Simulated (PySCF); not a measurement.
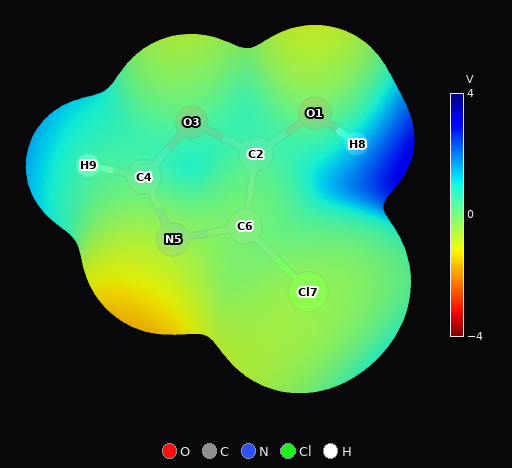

C3H2ClNO2 (SMILES Oc1ocnc1Cl). The molecular electrostatic potential painted on the density surface at 0.002 e/bohr³, seen across its widest extent; red is negative and blue positive.

Geometry: GFN2-xTB.

All numbers below come from PBE0/pcSseg-1, SCF density, gas phase, non-relativistic in PySCF.

```yaml
atoms:
  - { symbol: O, position_ang: [-1.2916, -1.5161, 0.3228] }
  - { symbol: C, position_ang: [-0.3646, -0.5674, 0.1618] }
  - { symbol: O, position_ang: [0.8536, -0.7408, 0.6988] }
  - { symbol: C, position_ang: [1.5388, 0.3713, 0.3634] }
  - { symbol: N, position_ang: [0.8601, 1.2188, -0.3305] }
  - { symbol: C, position_ang: [-0.3688, 0.6447, -0.4781] }
  - { symbol: Cl, position_ang: [-1.6625, 1.3597, -1.3270] }
  - { symbol: H, position_ang: [-2.1062, -1.2387, -0.1176] }
  - { symbol: H, position_ang: [2.5547, 0.4743, 0.6813] }
```

**Where is the surface potential most negative and most positive?**

The most negative region (about −1.7 V) lies over N5, the most positive (about +3.1 V) over H8. Cl7 shows a σ-hole: about +0.8 V at the tip opposite its bond, against about −0.1 V on its flanks. N5 is a likely acceptor of a hydrogen bond.

**How polar is the molecule by this calculation?**

Its dipole moment is 1.51 D.

Time and hardware: the PBE0/pcSseg-1 NMR shielding run behind this (9 atoms in its input) took 29 s (wall time) on one thread of Intel Xeon at 2.7 GHz, with a peak memory of 0.66 GiB. The host was shared, so the time is rough.
